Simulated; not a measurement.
# Run report: V, single-point calculation

- system: V (P6₃/mmc, 2 atoms in the cell)
- method: DFT, LDA, plane waves, PAW, no spin polarisation

Figures and captions count atoms from 1; the log counts them from 0 in places.

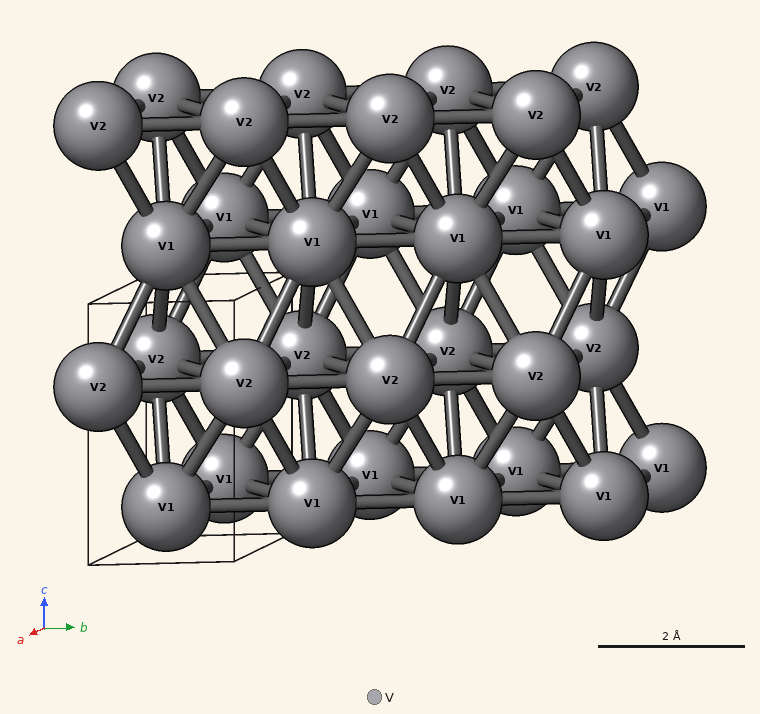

**Figure 1.** The structure (ball-and-stick view of the cell of the calculation, repeated 2 × 4 × 2, seen slightly off an axis; atoms are numbered from 1 in the order of the input). An atom can appear more than once, as a periodic image. Near neighbours in the periodic cell (some may lie outside the picture): V has 12 V at 2.02 to 2.17 Å.

Results in brief

- outcome: converged
- space group (tolerance 0.01 Å): P6₃/mmc (194)
- electrons treated: 26
- free energy: −5709.4803 eV
- Fermi energy: 36.874 eV
- pressure: 450.03 GPa
- largest force (length of the vector): under 0.001 eV/Å
- hardware: 1 thread of Intel Xeon (Granite Rapids), 32 GiB of memory available, shared host
- wall time: 2.2 s
- peak memory: 0.39 GiB

Remarks

Settings chosen away from the usual ones: basis.ecutrho_ratio = 9, scf.mixing.algorithm = "msr1", scf.mixing.beta = 0.2. The run has no spin polarisation, so a magnetic state may lie lower. The cell is under a pressure of 450 GPa at this level, so it is not at its equilibrium volume.

The input
```yaml
crystal:
  lattice:
    - [2.015859688, 0.0, 0.0]
    - [-1.007929844, 1.7457857003, 0.0]
    - [0.0, 0.0, 3.6648685988]
  atoms:
    - { symbol: V, position: [0.3333333333, 0.6666666667, 0.25] }
    - { symbol: V, position: [0.6666666667, 0.3333333333, 0.75] }
kpoints:
  mp_grid: { grid: [18, 18, 10] }
scf:
  occupations: { method: fermi_dirac, width: 0.08 }
  mixing: { algorithm: msr1, beta: 0.2 }
hamiltonian:
  xc: lda
  pseudopotentials: { kind: paw }
output:
  forces: true
  stress: true
  eigenvalues: true
  populations: true
basis:
  ecutrho_ratio: 9
```

Launch command:
```bash
dft run input.yaml --threads 1 --pin off --max-ram 2048MiB --backend cpu --events-out ev --progress --plain --runs-dir out
```

Log
```
Engine: dft, x86_64-unknown-linux-gnu
Pseudopotentials: kind: paw
Pseudopotential: V, paw, valence charge 13, recommended cutoff 420 eV (normal), V.paw
Functional definition: SPW92
  exchange = slater_x
  correlation = pw_c
Crystal: 2 atoms, lattice volume = 12.898 Å³
Basis set: ecut = 420 eV, 247 PW (Γ)
Bands: 17, of which v1, the nominal top of the filled ones, is band 13 counted from 1 (12 counted from 0)
Symmetry: 24 space group operations
Space group: P63/mmc (ITA 194), of the structure as read, at distance tolerance 2.3e-5 Å
k-points: 222 of 3240
Non-local potential: V, projectors of the file, l = 0: 3, l = 1: 2, l = 2: 3, l = 3: 1
PAW form: soft (Blöchl's): semilocal exchange-correlation on the pseudo side does not see the compensation charge
PAW frozen core: V, regenerated for the run's functional, and the local potential with it (the file was generated under x = pbe(κ = 0.804, μ = 0.2195149727645171), c = pbe(β = 0.06672455060314922))
PAW one-centre angular grid: V, 590 points (default); XC on 64 Gauss nodes
Initial density: superposition of atomic densities (neutral atoms: chi_scale 0, normalization atom), corrected by the library's trained network
Initial wavefunctions: pseudopotential atomic-orbital guess
Functional: x = slater, c = lda
SCF iter   1: F=—  HF=-5710.239919 eV  |F-HF|=—  |Δ(HF+E_count)|=         —  Δρ=1.74e-1  dr2=2.15e0  ethr=1.77e-3  ⟨swp⟩=4.2  Hψ=15637  notcnv=0
preconditioner: auto → none  [metal: Δε(μ)=0.009 eV  Ē_g=25.269 eV  σ=0.080 eV  W_gap=0.03  n_scr=2 (ndim 8)  ℏωp=48.5 eV  f_vac=0.000  D(μ)=1.41/eV (n_scr^D=22)  sad-step TF]
SCF iter   2: F=—  HF=-5709.993914 eV  |F-HF|=—  |Δ(HF+E_count)|=   2.46e-1  Δρ=1.40e-1  dr2=1.40e0  ethr=1.77e-3  ⟨swp⟩=2.0  Hψ=6274  notcnv=0  defer=6
SCF iter   3: F=—  HF=-5709.475398 eV  |F-HF|=—  |Δ(HF+E_count)|=   5.19e-1  Δρ=9.97e-3  dr2=6.12e-3  ethr=1.77e-3  ⟨swp⟩=2.3  Hψ=7223  notcnv=0  defer=6
SCF iter   4: F=—  HF=-5709.479257 eV  |F-HF|=—  |Δ(HF+E_count)|=   3.86e-3  Δρ=4.04e-3  dr2=9.83e-4  ethr=2.35e-5  ⟨swp⟩=2.1  Hψ=9044  notcnv=0  defer=6
SCF iter   5: F=—  HF=-5709.480316 eV  |F-HF|=—  |Δ(HF+E_count)|=   1.06e-3  Δρ=5.10e-4  dr2=1.02e-5  ethr=3.78e-6  ⟨swp⟩=2.8  Hψ=7264  notcnv=0  defer=6
SCF iter   6: F=—  HF=-5709.480314 eV  |F-HF|=—  |Δ(HF+E_count)|=   1.79e-6  Δρ=9.35e-5  dr2=6.41e-7  ethr=3.91e-8  ⟨swp⟩=2.6  Hψ=6478  notcnv=0  defer=6
SCF iter   7: F=-5709.480314 eV  HF=-5709.480314 eV  |F-HF|=8.22e-10  |Δ(HF+E_count)|=   3.27e-7  Δρ=4.25e-6  dr2=7.34e-10  ethr=3.85e-10  ⟨swp⟩=6.4  Hψ=17583  notcnv=0
SCF 1 converged in 7 iterations: F = -5709.480314 eV  dr2 = 7.34e-10
  greatest PAW one-centre occupation: 1.004 electrons in one spin orbital (limit 2), on the V atom at site 1 (counted from 0), in its partial waves of l = 1
SCF converged after 7 iterations
Free energy (F): -5709.480314 eV
Harris-Foulkes:  -5709.480314 eV  (|F-HF|=8.22e-10)
Internal energy: -5709.448712 eV  (E = F + TS)
E sigma→0 (E₀):  -5709.464513 eV
Entropy (-TS):   -0.031602 eV (-15.801 meV/atom)
Fermi energy:    36.874254 eV
--- Per-component energies (eV) ---
  E_band       = 214.772378
  E_kinetic    = 737.110276
  E_local      = -727.109201  (includes V_loc(G=0)·N_el)
  E_nonlocal   = -47.956824
  E_hartree    = 523.172750
  E_xc         = -273.024950
  E_vxc        = -348.760496  (∫ρ·V_xc dr)
  E_paw        = -2153.029177  (= ΣΔE_a)
  E_vpaw       = -444.856426  (= ΣTr[D̂ρ^β])
  E_aug_tail   = 0.000014  (compensation charges beyond the density's cutoff)
  E_ewald      = -3769.303899
  E_core_change = 0.692300  (= ΣΔE_core)
  E_smearing   = -0.031602  (= −TS)
  E_closure    = -0.000000  (closes the sum)
  Σ components = -5709.480314   (vs F -5709.480314, Δ=0.00e0)
--- Forces (eV/Å), atoms counted from 1 ---
  atom   1  V     -0.00000000    -0.00000000     0.00000000
  atom   2  V      0.00000000     0.00000000     0.00000000
  max |Σ_I F_I| component: 1.85e-17 eV/Å
--- Stress (GPa, compression-positive) ---
      450.025932       0.000000       0.000000
        0.000000     450.025932       0.000000
        0.000000       0.000000     450.031242
  P = ⅓ Tr σ = 450.0277 GPa (4500.277 kbar)
--- Band table (eV; the first three rows and the last of 222) ---
  k-point 0: bands = ["-28.7911", "-27.0360", "-4.6465", "1.2660", "2.0003", "2.0003", "2.4517", "2.4517", "30.9025", "31.2353", "34.1859", "36.1299", "36.1299", "37.0522", "37.0522", "40.1195", "40.1195"]
  k-point 1: bands = ["-28.7534", "-27.0855", "-4.5122", "1.1031", "2.0111", "2.0111", "2.4404", "2.4404", "31.1333", "31.2966", "34.1081", "36.1109", "36.1109", "36.9948", "36.9948", "40.2445", "40.2445"]
  k-point 2: bands = ["-28.6428", "-27.2268", "-4.1212", "0.6383", "2.0427", "2.0427", "2.4079", "2.4079", "31.4765", "31.7951", "33.8927", "36.0745", "36.0745", "36.8396", "36.8396", "40.4084", "40.5872"]
  k-point 221: bands = ["-25.3970", "-25.3970", "-3.2705", "-3.2705", "-2.6078", "-2.6078", "0.5282", "0.5282", "31.7280", "31.7280", "32.8003", "32.8003", "37.1239", "37.1239", "38.4103", "38.4103", "43.2498"]
--- Löwdin populations: 2 sites ---
  site symbol       q [e]
     0      V     12.9326
     1      V     12.9326
  spilling = 0.005183 (of n_electrons = 26.000000)
```

File populations.tsv
```
# site	symbol	l	j	q
# orbitals = lowdin
# n_electrons = 26.000000
# spilling = 0.005183
0	V	0_3S	-	1.933655
0	V	0_4S	-	0.404230
0	V	1_3P	-	5.873726
0	V	2_3D	-	4.721008
1	V	0_3S	-	1.933655
1	V	0_4S	-	0.404230
1	V	1_3P	-	5.873726
1	V	2_3D	-	4.721008
```
